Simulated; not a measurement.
Geometry relaxation, with input and output: WH$_{6}$

The run: geometry relaxation of WH$_{6}$. Method and program: RKS LDA/def2-mTZVP.

The input holds or restrains some coordinates. It belongs to a series of runs on one base structure; here: pulled along the bonds that form and break, towards end B. Figures and captions count atoms from 1; the log counts them from 0 in places.

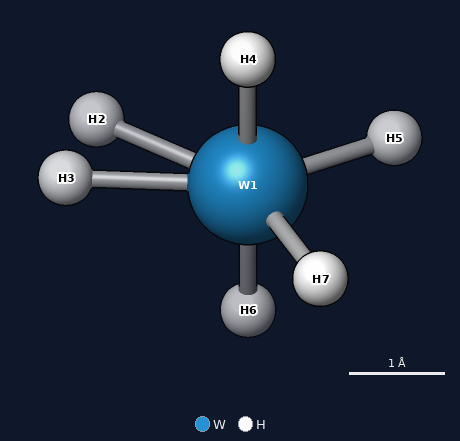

Figure 1. The input geometry (ball-and-stick view, seen at a tilt; atoms are numbered from 1 in the order of the input). Sticks mark near contacts.

Input
```yaml
crystal:
  periodic: [false, false, false]
  atoms:
    - { symbol: W, position_ang: [0.0, 0.0, 0.0] }
    - { symbol: H, position_ang: [0.9528, 0.0, 1.6669] }
    - { symbol: H, position_ang: [1.6669, 0.0, 0.9528] }
    - { symbol: H, position_ang: [0.0, 1.72, 0.0] }
    - { symbol: H, position_ang: [-1.72, 0.0, 0.0] }
    - { symbol: H, position_ang: [0.0, -1.72, 0.0] }
    - { symbol: H, position_ang: [0.0, 0.0, -1.72] }
basis:
  gaussian: { orbitals: def2-mTZVP }
hamiltonian:
  xc: lda
relax:
  f_tol: 0.15
  max_steps: 25
  restrain:
    - { distance: [1, 2], at: 0.66, k: 30.0 }
    - { distance: [0, 1], at: 2.92, k: 30.0 }
    - { distance: [0, 2], at: 2.92, k: 30.0 }
```

Machine: 1 thread of Intel Xeon (Sapphire Rapids), 64 GiB of memory available, shared host.

Launched with:
```bash
dft run input.yaml --threads 1 --pin off --max-ram 2048MiB --backend cpu --events-out ev --progress --plain --runs-dir out
```

Output
```
The last accepted step is kept in [file] (removed where the run ends without a failure and the disk answers)
Engine: dft, x86_64-unknown-linux-gnu
Functional definition: SPW92
  exchange = slater_x
  correlation = pw_c
606 factors; their error is unknown
mean field evaluation 1: about -1907.7684 eV, gradient 2.0e1 eV
mean field evaluation 2: about -1896.5708 eV, gradient 3.7e1 eV
mean field evaluation 4: about -1909.2428 eV, gradient 9.1e0 eV
mean field evaluation 8: about -1909.0127 eV, gradient 8.1e0 eV
mean field evaluation 16: about -1909.7065 eV, gradient 5.9e-2 eV
mean field evaluation 32: about -1909.6641 eV, gradient 2.8e-2 eV
mean field evaluation 64: about -1908.6424 eV, gradient 9.6e0 eV
mean field evaluation 96: about -1909.6942 eV, gradient 9.0e-1 eV
mean field evaluation 128: about -1902.7031 eV, gradient 3.1e0 eV
mean field evaluation 160: about -1909.1087 eV, gradient 9.1e0 eV
mean field -1909.69352071 eV, -70.1799424493 hartree, gradient 9.7e-6 eV, S^2 0.000000; 15 other end points of the search recorded, 0 dependent functions left out
the calculation of the forces begins
reference -1909.69356398 eV, -70.1799440393 hartree; 10, 10 occupied and 44, 44 virtual orbitals, 606 factors
WARN: the results are in doubt because the forces break the atoms' symmetry
relax step   1: F+E_penalty+E_count = -1909.69352071 eV  Δ(F+E_penalty+E_count) = +0.000e0 eV  max|allowed force component| = 1.834e0 eV/Å  E_restraint = 31.83660278 eV  max|allowed force component, restraints' pulls added| = 4.210e1 eV/Å  Δτ_max = 0.0000 Å  (558 SCF iters, accepted)
  distance H 1 - H 2 = 1.0099 Å
  distance W 0 - H 1 = 1.9200 Å
  distance W 0 - H 2 = 1.9200 Å
these checks for a lower state are left out or cut short: starts, cluster_reference, orbital_swaps, neighbouring_geometries, increment
606 factors; their error is unknown
mean field evaluation 192: about -1910.1353 eV, gradient 1.5e-5 eV
mean field -1910.13526827 eV, -70.1961763726 hartree, gradient 3.8e-6 eV, S^2 0.000000; 0 other end points of the search recorded, 0 dependent functions left out
the calculation of the forces begins
reference -1910.13531055 eV, -70.1961779266 hartree; 10, 10 occupied and 44, 44 virtual orbitals, 606 factors
relax step   2: F+E_penalty+E_count = -1910.13526827 eV  Δ(F+E_penalty+E_count) = -4.417e-1 eV  max|allowed force component| = 2.233e0 eV/Å  E_restraint = 16.88468107 eV  max|allowed force component, restraints' pulls added| = 3.028e1 eV/Å  Δτ_max = 0.1950 Å  (125 SCF iters, accepted)
  distance H 1 - H 2 = 0.9571 Å
  distance W 0 - H 1 = 2.1998 Å
  distance W 0 - H 2 = 2.1998 Å
these checks for a lower state are left out or cut short: starts, cluster_reference, orbital_swaps, neighbouring_geometries, increment
606 factors; their error is unknown
mean field -1910.40491303 eV, -70.2060856349 hartree, gradient 2.4e-5 eV, S^2 0.000000; 0 other end points of the search recorded, 0 dependent functions left out
the calculation of the forces begins
reference -1910.40495424 eV, -70.2060871493 hartree; 10, 10 occupied and 44, 44 virtual orbitals, 606 factors
relax step   3: F+E_penalty+E_count = -1910.40491303 eV  Δ(F+E_penalty+E_count) = -2.696e-1 eV  max|allowed force component| = 4.318e0 eV/Å  E_restraint = 6.56747966 eV  max|allowed force component, restraints' pulls added| = 1.654e1 eV/Å  Δτ_max = 0.1949 Å  (48 SCF iters, accepted)
  distance H 1 - H 2 = 0.8593 Å
  distance W 0 - H 1 = 2.4739 Å
  distance W 0 - H 2 = 2.4739 Å
these checks for a lower state are left out or cut short: starts, cluster_reference, orbital_swaps, neighbouring_geometries, increment
606 factors; their error is unknown
mean field -1910.90919783 eV, -70.2246177594 hartree, gradient 1.5e-5 eV, S^2 0.000000; 0 other end points of the search recorded, 0 dependent functions left out
the calculation of the forces begins
reference -1910.90923993 eV, -70.2246193066 hartree; 10, 10 occupied and 44, 44 virtual orbitals, 606 factors
relax step   4: F+E_penalty+E_count = -1910.90919783 eV  Δ(F+E_penalty+E_count) = -5.043e-1 eV  max|allowed force component| = 3.443e0 eV/Å  E_restraint = 0.42555632 eV  max|allowed force component, restraints' pulls added| = 3.443e0 eV/Å  Δτ_max = 0.1948 Å  (37 SCF iters, accepted)
  distance H 1 - H 2 = 0.7159 Å
  distance W 0 - H 1 = 2.8077 Å
  distance W 0 - H 2 = 2.8077 Å
these checks for a lower state are left out or cut short: starts, cluster_reference, orbital_swaps, neighbouring_geometries, increment
606 factors; their error is unknown
mean field evaluation 224: about -1911.7355 eV, gradient 1.3e-1 eV
mean field -1911.71608244 eV, -70.2542702221 hartree, gradient 5.1e-5 eV, S^2 0.000000; 0 other end points of the search recorded, 0 dependent functions left out
the calculation of the forces begins
reference -1911.71612368 eV, -70.2542717374 hartree; 10, 10 occupied and 44, 44 virtual orbitals, 606 factors
relax step   5: F+E_penalty+E_count = -1911.71608244 eV  Δ(F+E_penalty+E_count) = -8.069e-1 eV  max|allowed force component| = 1.006e0 eV/Å  E_restraint = 0.07726089 eV  max|allowed force component, restraints' pulls added| = 9.715e-1 eV/Å  Δτ_max = 0.1913 Å  (37 SCF iters, accepted)
  distance H 1 - H 2 = 0.7313 Å
  distance W 0 - H 1 = 2.9141 Å
  distance W 0 - H 2 = 2.9141 Å
these checks for a lower state are left out or cut short: starts, cluster_reference, orbital_swaps, neighbouring_geometries, increment
606 factors; their error is unknown
mean field -1911.77075485 eV, -70.2562793958 hartree, gradient 1.1e-5 eV, S^2 0.000000; 0 other end points of the search recorded, 0 dependent functions left out
the calculation of the forces begins
reference -1911.77079718 eV, -70.2562809517 hartree; 10, 10 occupied and 44, 44 virtual orbitals, 606 factors
relax step   6: F+E_penalty+E_count = -1911.77075485 eV  Δ(F+E_penalty+E_count) = -5.467e-2 eV  max|allowed force component| = 1.305e0 eV/Å  E_restraint = 0.05487155 eV  max|allowed force component, restraints' pulls added| = 5.099e-1 eV/Å  Δτ_max = 0.2000 Å  (42 SCF iters, accepted)
  distance H 1 - H 2 = 0.7205 Å
  distance W 0 - H 1 = 2.9197 Å
  distance W 0 - H 2 = 2.9197 Å
these checks for a lower state are left out or cut short: starts, cluster_reference, orbital_swaps, neighbouring_geometries, increment
606 factors; their error is unknown
mean field -1911.82764107 eV, -70.2583699262 hartree, gradient 1.6e-5 eV, S^2 0.000000; 0 other end points of the search recorded, 0 dependent functions left out
the calculation of the forces begins
reference -1911.82768215 eV, -70.2583714356 hartree; 10, 10 occupied and 44, 44 virtual orbitals, 606 factors
relax step   7: F+E_penalty+E_count = -1911.82764107 eV  Δ(F+E_penalty+E_count) = -5.689e-2 eV  max|allowed force component| = 1.065e0 eV/Å  E_restraint = 0.07165205 eV  max|allowed force component, restraints' pulls added| = 5.140e-1 eV/Å  Δτ_max = 0.1275 Å  (39 SCF iters, accepted)
  distance H 1 - H 2 = 0.7285 Å
  distance W 0 - H 1 = 2.9135 Å
  distance W 0 - H 2 = 2.9135 Å
these checks for a lower state are left out or cut short: starts, cluster_reference, orbital_swaps, neighbouring_geometries, increment
606 factors; their error is unknown
mean field evaluation 256: about -1911.8183 eV, gradient 2.7e-5 eV
mean field -1911.81825868 eV, -70.2580251297 hartree, gradient 2.7e-5 eV, S^2 0.000000; 0 other end points of the search recorded, 0 dependent functions left out
the calculation of the forces begins
reference -1911.81830010 eV, -70.2580266516 hartree; 10, 10 occupied and 44, 44 virtual orbitals, 606 factors
relax step   8: F+E_penalty+E_count = -1911.81825868 eV  Δ(F+E_penalty+E_count) = +9.382e-3 eV  max|allowed force component| = 1.296e0 eV/Å  E_restraint = 0.05500680 eV  max|allowed force component, restraints' pulls added| = 6.968e-2 eV/Å  Δτ_max = 0.0398 Å  (30 SCF iters, accepted)
  distance H 1 - H 2 = 0.7206 Å
  distance W 0 - H 1 = 2.9204 Å
  distance W 0 - H 2 = 2.9204 Å
606 factors; their error is unknown
mean field evaluation 288: about -1909.4145 eV, gradient 5.4e-5 eV
mean field evaluation 320: about -1911.8183 eV, gradient 2.7e-5 eV
```

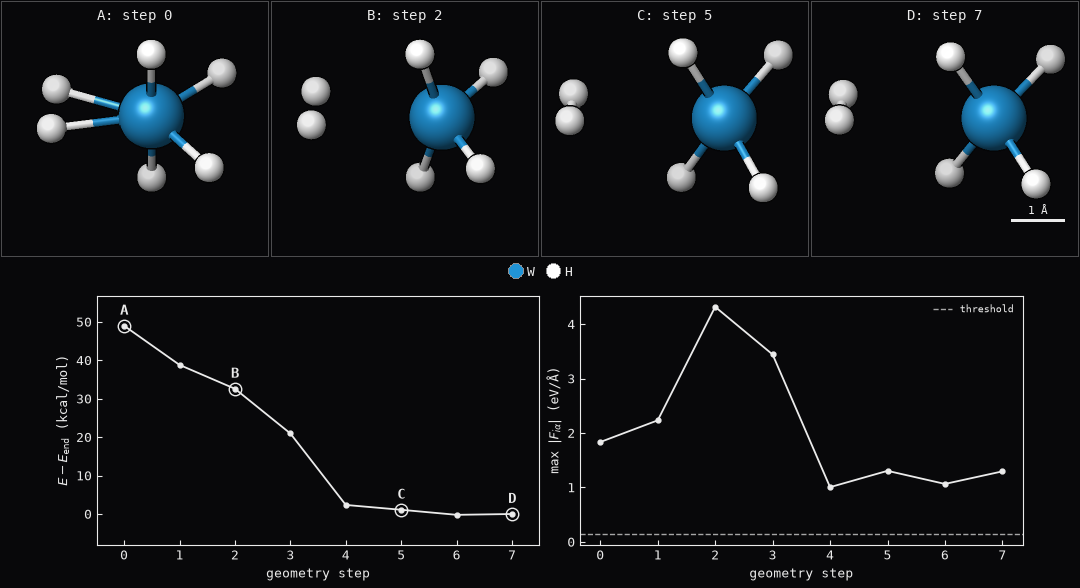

Figure 2. Frames of the restrained relaxation (ball-and-stick view, seen at a tilt) above the curves, on which the letters mark them (the first geometry is step 0 here and step 1 in the log).

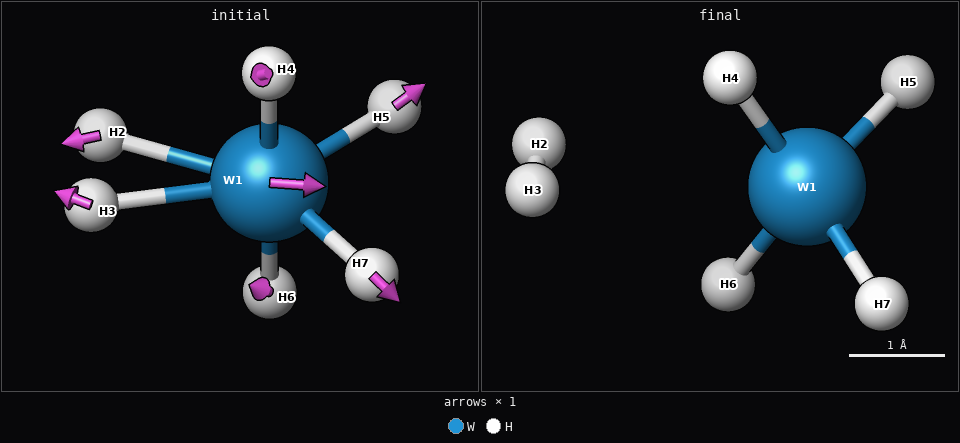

Figure 3. Before (left) and after (right) the restrained relaxation, at one scale (ball-and-stick view, seen at a tilt). The pink arrows give the displacements, at true length. The energy falls by 49.0 kcal/mol in 7 geometry steps. Largest force component: 1.8 eV/Å at the start, 1.3 eV/Å at the end. The largest move after the best rigid fit is that of W1, 0.62 Å. By element the largest moves are W 0.62 Å, H 0.45 Å. Among the contacts that change: W1–H2 1.920 → 2.920 Å, H2–H3 1.010 → 0.721 Å, W1–H4 1.720 → 1.701 Å, W1–H5 1.720 → 1.705 Å. New bonds form: H2–H3 (1.01 → 0.72 Å). Bonds break: W1–H2 (1.92 → 2.92 Å), W1–H3 (1.92 → 2.92 Å). Among the angles that change: H4–W1–H6 180.0° → 121.3°, H4–W1–H7 90.0° → 116.3°, H5–W1–H7 90.0° → 113.5°. (Atoms are counted from 1 in the order of the input.)

```
mean field -1911.81825868 eV, -70.2580251297 hartree, gradient 2.7e-5 eV, S^2 0.000000; 11 other end points of the search recorded, 0 dependent functions left out
the calculation of the forces begins
reference -1911.81830010 eV, -70.2580266516 hartree; 10, 10 occupied and 44, 44 virtual orbitals, 606 factors
Total energy: -1911.81830010 eV, -70.2580266516 hartree
Atom 0 at    -0.436539     0.000000    -0.436539 Å, force    -0.085980     0.000000    -0.085980 eV/Å
Atom 1 at     1.359154    -0.034874     1.866271 Å, force    -1.295530    -0.178684     1.292023 eV/Å
Atom 2 at     1.866271     0.034874     1.359154 Å, force     1.292023     0.178684    -1.295530 eV/Å
Atom 3 at     0.042837     1.474634     0.263207 Å, force     0.021299     0.016245     0.017048 eV/Å
Atom 4 at    -2.096806     0.194376    -0.098424 Å, force     0.046204    -0.008754     0.004936 eV/Å
Atom 5 at     0.263207    -1.474634     0.042837 Å, force     0.017048    -0.016245     0.021299 eV/Å
Atom 6 at    -0.098424    -0.194376    -2.096806 Å, force     0.004936     0.008754     0.046204 eV/Å
Dipole moment:     0.121457     0.000000     0.121457 e Å
```

Trajectory as extended XYZ (Å, eV, eV/Å), 8 frames, from step=1 to step=8
```
7
Properties=species:S:1:pos:R:3:forces:R:3 step=1 energy=-1909.69352
W     0.0000    0.0000    0.0000   -1.1641   0.0000  -1.1641
H     0.9528    0.0000    1.6669    1.8343  -1.0729  -1.5038
H     1.6669    0.0000    0.9528   -1.5038   1.0729   1.8343
H     0.0000    1.7200    0.0000   -0.0928   1.3266   0.2532
H    -1.7200    0.0000    0.0000   -0.0828   0.7915   0.7559
H     0.0000   -1.7200    0.0000    0.2532  -1.3266  -0.0928
H     0.0000    0.0000   -1.7200    0.7559  -0.7915  -0.0828
7
Properties=species:S:1:pos:R:3:forces:R:3 step=2 energy=-1910.13527
W    -0.1379    0.0000   -0.1379   -0.4581   0.0000  -0.4581
H     1.0420   -0.0052    1.7187    1.8835   0.0141  -2.1734
H     1.7187    0.0052    1.0420   -2.1734  -0.0141   1.8835
H    -0.0010    1.7262    0.0007    1.4238   0.2165   1.4244
H    -1.7259    0.0039    0.0031   -2.2329   0.0124   0.1328
H     0.0007   -1.7262   -0.0010    1.4244  -0.2165   1.4238
H     0.0031   -0.0039   -1.7259    0.1328  -0.0124  -2.2329
7
Properties=species:S:1:pos:R:3:forces:R:3 step=3 energy=-1910.40491
W    -0.2757    0.0000   -0.2757    2.1011   0.0000   2.1011
H     1.1431    0.0022    1.7508    1.1843   0.0074  -1.3855
H     1.7508   -0.0022    1.1431   -1.3855  -0.0074   1.1843
H     0.0186    1.7205    0.0180    0.7800  -0.4709   0.8709
H    -1.7554   -0.0010    0.0003   -4.3176   0.0800   0.7667
H     0.0180   -1.7205    0.0186    0.8709   0.4709   0.7800
H     0.0003    0.0010   -1.7554    0.7667  -0.0800  -4.3176
7
Properties=species:S:1:pos:R:3:forces:R:3 step=4 energy=-1910.90920
W    -0.4135    0.0000   -0.4135    2.3816   0.0000   2.3816
H     1.3025   -0.0016    1.8087   -1.5161  -0.0074   1.4576
H     1.8087    0.0016    1.3025    1.4576   0.0074  -1.5161
H     0.0206    1.6838    0.0272    0.1820  -0.9428   0.3716
H    -1.8829    0.0065    0.0370   -3.4426   0.1826   0.5660
H     0.0272   -1.6838    0.0206    0.3716   0.9428   0.1820
H     0.0370   -0.0065   -1.8829    0.5660  -0.1826  -3.4426
7
Properties=species:S:1:pos:R:3:forces:R:3 step=5 energy=-1911.71608
W    -0.4459    0.0000   -0.4459    0.8999   0.0000   0.8999
H     1.3399   -0.0024    1.8569   -1.0056  -0.0034   0.9848
H     1.8569    0.0024    1.3399    0.9848   0.0034  -1.0056
H     0.0801    1.5494    0.1497   -0.0680  -0.4387   0.0497
H    -2.0396    0.0632   -0.0414   -0.9715   0.1392   0.1106
H     0.1497   -1.5494    0.0801    0.0497   0.4387  -0.0680
H    -0.0414   -0.0632   -2.0396    0.1106  -0.1392  -0.9715
7
Properties=species:S:1:pos:R:3:forces:R:3 step=6 energy=-1911.77076
W    -0.4404    0.0000   -0.4404    0.0305   0.0000   0.0305
H     1.3540   -0.0198    1.8627   -1.3054  -0.0923   1.3007
H     1.8627    0.0198    1.3540    1.3007   0.0923  -1.3054
H    -0.0285    1.5301    0.2797    0.0216  -0.5099  -0.1769
H    -2.0934    0.2557   -0.0344    0.2686  -0.1240  -0.1391
H     0.2797   -1.5301   -0.0285   -0.1769   0.5099   0.0216
H    -0.0344   -0.2557   -2.0934   -0.1391   0.1240   0.2686
7
Properties=species:S:1:pos:R:3:forces:R:3 step=7 energy=-1911.82764
W    -0.4418    0.0000   -0.4418    0.1449   0.0000   0.1449
H     1.3457   -0.0334    1.8587   -1.0526  -0.1387   1.0649
H     1.8587    0.0334    1.3457    1.0649   0.1387  -1.0526
H     0.0784    1.4608    0.2744   -0.0824  -0.0148  -0.0706
H    -2.1017    0.1769   -0.1141   -0.0266   0.0147   0.0224
H     0.2744   -1.4608    0.0784   -0.0706   0.0148  -0.0824
H    -0.1141   -0.1769   -2.1017    0.0224  -0.0147  -0.0266
7
Properties=species:S:1:pos:R:3:forces:R:3 step=8 energy=-1911.81826
W    -0.4365    0.0000   -0.4365   -0.0860   0.0000  -0.0860
H     1.3592   -0.0349    1.8663   -1.2955  -0.1787   1.2920
H     1.8663    0.0349    1.3592    1.2920   0.1787  -1.2955
H     0.0428    1.4746    0.2632    0.0213   0.0162   0.0170
H    -2.0968    0.1944   -0.0984    0.0462  -0.0088   0.0049
H     0.2632   -1.4746    0.0428    0.0170  -0.0162   0.0213
H    -0.0984   -0.1944   -2.0968    0.0049   0.0088   0.0462
```

Summary

| quantity | value |
| --- | --- |
| outcome | converged under the restraints of the input |
| total energy | −1911.8183 eV |
| mean-field energy | −1911.8183 eV |
| largest force (length of the vector) at the end, held atoms and coordinates included | 1.838 eV/Å |
| wall time | 20 s |
| peak memory | 0.13 GiB |
